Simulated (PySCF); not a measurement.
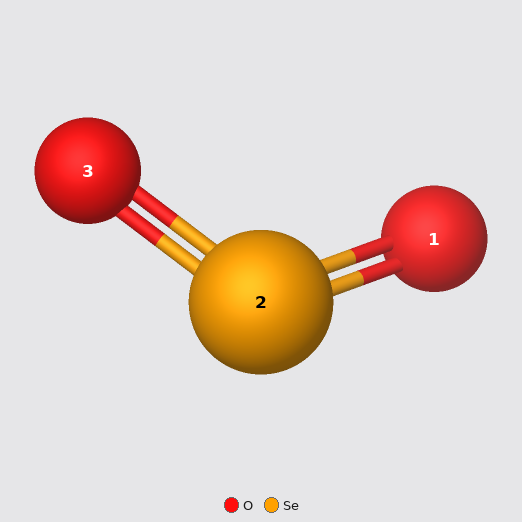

The atoms are numbered. The computed structure is the end point of a PBE0-D3(BJ)/def2-SVP optimisation. No frequency run is at hand to confirm it as a minimum.

Estimate the angles O1–Se2–O3.

| angle | degrees |
| --- | --- |
| O1–Se2–O3 | 115.0 |

The PBE0-D3(BJ)/def2-SVP geometry optimisation behind this (3 atoms in its input) took 4.3 s of wall time on one thread of Arm Neoverse V1, with a peak memory of 0.27 GiB. The host was shared with other jobs.
